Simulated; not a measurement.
# Work function of Y/Rh(111)

A slab of Y/Rh(111) between vacuum on both sides (PBE, 6 × 6 k-points in the plane). The curve is the electrostatic potential energy of an electron, averaged over planes parallel to the surface; zero is the Fermi level.

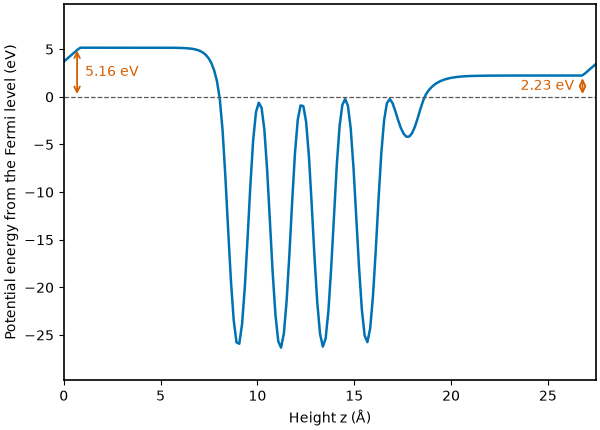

Away from the slab the potential is flat, and its height above the Fermi level is the work function: 2.23 eV on the upper face and 5.16 eV on the lower one. The difference of 2.93 eV is the step that the slab's dipole makes between its two sides. The kink at the cell's edge is the counter-step of the dipole correction. There is one Y atom to 25.0 Å² of surface. Y sits on the upper face alone, in fcc hollows; whether it would rather sit elsewhere isn't told here. The lower face is bare. Near the atoms the curve depends on how their cores are smoothed; only its flat parts count here. With so few layers the work function can still change by about a tenth of an eV as the slab grows.

Values given without a source come from calculations.

Measured cost: 4.5 min on 4 threads of Arm Neoverse V1, shared host (relaxation of atoms and DOS, PBE, YRh16, 17 atoms, k-mesh 6×6×1, cutoff 420 eV).
